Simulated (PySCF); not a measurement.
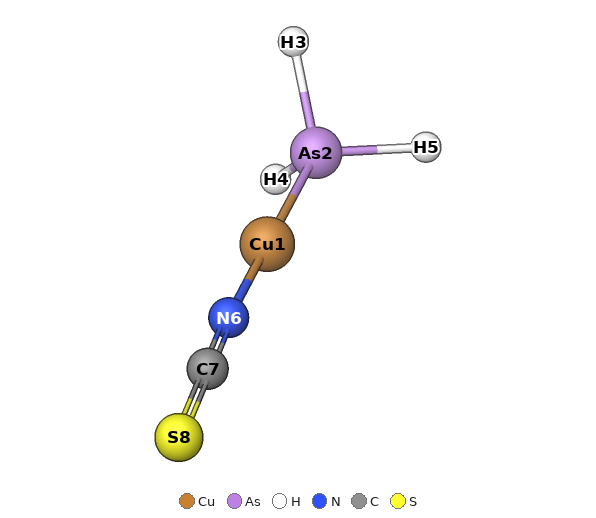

Charge 0, singlet. The geometry was computed by an optimisation with PBE0-D3(BJ)/def2-SVP. No frequency run is at hand to confirm it as a minimum. Level of theory: delta-SCF UKS SCAN, pcX-2 on the ionised atom (unc-x2c-TZVPall on a metal), pcseg-1 elsewhere, spin-free X2C (PySCF 2.14.0).

Give the core-electron binding energies (to vacuum; p and d levels without spin–orbit splitting) of Cu1 2p, N6 1s, C7 1s, S8 1s, S8 2p.

| atom | level | binding energy (eV) |
| --- | --- | --- |
| Cu1 | 2p | 945.4 |
| N6 | 1s | 403.5 |
| C7 | 1s | 291.4 |
| S8 | 1s | 2475.4 |
| S8 | 2p | 168.0 |

Run time: the PySCF run behind this (8 atoms in its input) took 40 s on one thread of Arm Neoverse V2, with a peak memory of 0.5 GiB. The host was shared with other jobs, which can slow a run.
